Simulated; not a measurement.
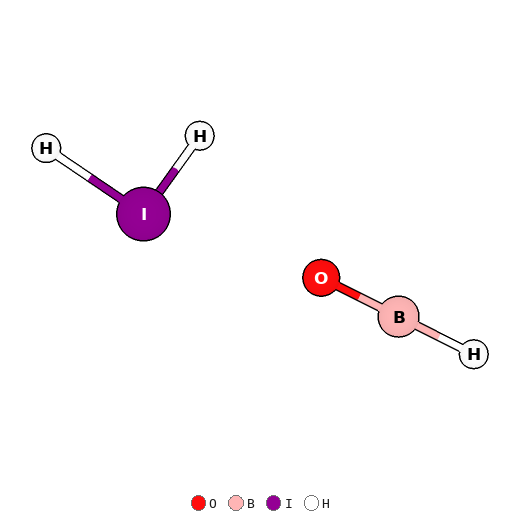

The picture shows a molecular structure as a ball-and-stick model. Every bond is drawn as one stick, whatever its order.

The species has charge +1 and is a spin singlet. The computed structure is the end point of a PBE0-D4/def2-TZVP optimisation. No frequency run is at hand to confirm it as a minimum.

Describe the molecule.

It has 6 atoms: 1 boron, 3 hydrogen, 1 iodine and 1 oxygen (BH3IO(+)). Judged by distances it falls into 2 fragments: BHO, H2I. All atoms lie on one plane. Coordination: 1 B linear; 1 I bent.

The PBE0-D4/def2-TZVP run behind this (6 atoms in its input) needed 16 s (wall time) on 2 threads of Arm Neoverse V1. The host was shared, so the time is rough. The program was a development build.
